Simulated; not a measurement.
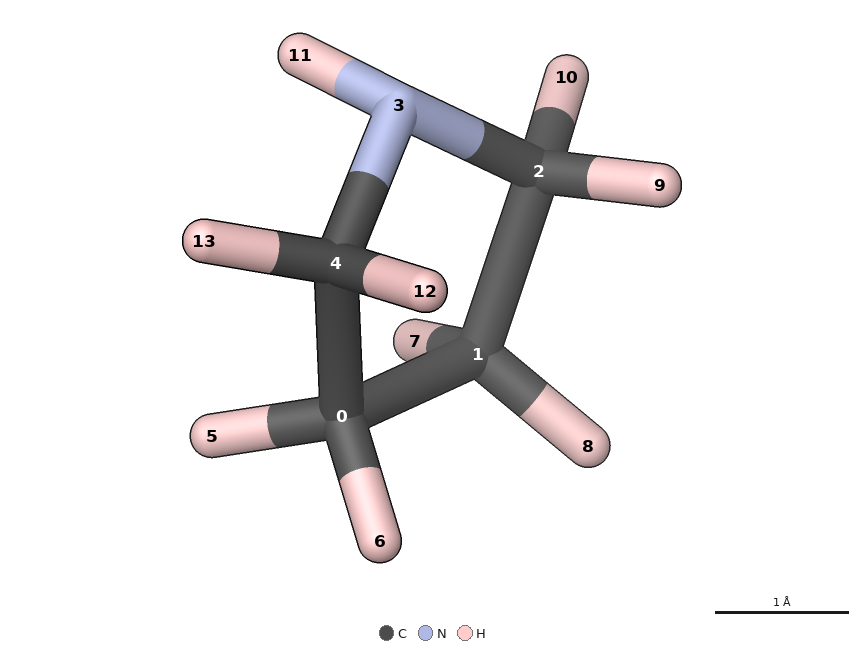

Starting geometry of the run. Atoms are numbered from 0, in the order of the input.

Input file:

```yaml
crystal:
  periodic: [false, false, false]
  atoms:
    - {symbol: C, position_ang: [-0.898441, 0.724674, 0.236837]}
    - {symbol: C, position_ang: [0.028936, -0.070077, 1.177948]}
    - {symbol: C, position_ang: [1.075128, -0.693565, 0.236050]}
    - {symbol: N, position_ang: [0.473504, -0.746104, -1.089938]}
    - {symbol: C, position_ang: [-0.310567, 0.479808, -1.165473]}
    - {symbol: H, position_ang: [-1.922654, 0.349018, 0.295126]}
    - {symbol: H, position_ang: [-0.933539, 1.787548, 0.484472]}
    - {symbol: H, position_ang: [-0.528630, -0.850421, 1.701296]}
    - {symbol: H, position_ang: [0.489859, 0.559973, 1.941400]}
    - {symbol: H, position_ang: [1.961822, -0.052172, 0.183023]}
    - {symbol: H, position_ang: [1.409144, -1.683892, 0.550223]}
    - {symbol: H, position_ang: [-0.153696, -1.541869, -1.135750]}
    - {symbol: H, position_ang: [0.363477, 1.299427, -1.437792]}
    - {symbol: H, position_ang: [-1.067344, 0.408453, -1.948523]}
basis:
  gaussian: {orbitals: "6-31G*"}
hamiltonian: {xc: {name: revPBE}, dispersion: d3bj}
md: {timestep: 0.5 fs, n_steps: 20, ensemble: nvt_nose_hoover, temperature: 1000, initial_velocities: maxwell_boltzmann, seed: 440}
```

Command:

```sh
dft run in.yaml --threads 4 --pin off --events-out ev --progress --plain --max-ram 10444MiB
```

Output (its end):

```
mean field -5781.81919634 eV, -212.4779364077 hartree, gradient 1.6e-5 eV, S^2 0.000000; 1 other end points of the search recorded, 0 dependent functions left out
the calculation of the forces begins
reference -5781.81922307 eV, -212.4779373901 hartree; 20, 20 occupied and 73, 73 virtual orbitals, 1244 factors
md step    20: t =    10.00 fs  T =   439.4 K  F+E_penalty+E_count = -5782.58050431 eV  E_kin = 0.681506 eV  conserved = -5781.90118755 eV  (49 SCF iters, 3 dispersion substeps)
Total energy: -5782.58053104 eV, -212.5059149418 hartree
Atom 0 at    -0.895645     0.738131     0.256029 Å, force     1.839947     1.969526    -0.313334 eV/Å
Atom 1 at    -0.026379    -0.077275     1.214344 Å, force     3.121339     1.732717    -0.283640 eV/Å
Atom 2 at     1.135271    -0.626366     0.236181 Å, force    -2.466459    -4.327651     0.746839 eV/Å
Atom 3 at     0.482509    -0.766707    -1.164750 Å, force     0.892358     0.586413     1.955543 eV/Å
Atom 4 at    -0.324580     0.455105    -1.171879 Å, force     0.350942     0.629880     0.425443 eV/Å
Atom 5 at    -1.866222     0.428128     0.438492 Å, force    -2.693866    -0.690447    -0.228063 eV/Å
Atom 6 at    -0.896546     1.861574     0.384352 Å, force     0.164670    -0.788505     0.356224 eV/Å
Atom 7 at    -0.547665    -0.934909     1.579002 Å, force    -0.619320    -0.855273     0.449591 eV/Å
Atom 8 at     0.410688     0.478937     2.117117 Å, force    -0.563002    -0.466775    -1.005966 eV/Å
Atom 9 at     2.141913    -0.320126     0.214667 Å, force     1.339139     1.641387    -0.041613 eV/Å
Atom 10 at     1.251711    -1.737428     0.602304 Å, force     0.175376     1.422829    -0.641297 eV/Å
Atom 11 at    -0.197357    -1.462565    -0.890280 Å, force    -0.623086    -1.050045    -0.481360 eV/Å
Atom 12 at     0.371231     1.263072    -1.450807 Å, force    -0.127540     0.258728    -0.026804 eV/Å
Atom 13 at    -1.098321     0.404742    -1.909394 Å, force    -0.790500    -0.062783    -0.911563 eV/Å
Dipole moment:    -0.203191     0.032606     0.270350 e Å
```

The run converged.

The run behind this (14 atoms in its input) took 45 s on 4 threads of AMD EPYC 7R43. The host was shared, so the time is rough. The program was a development build.
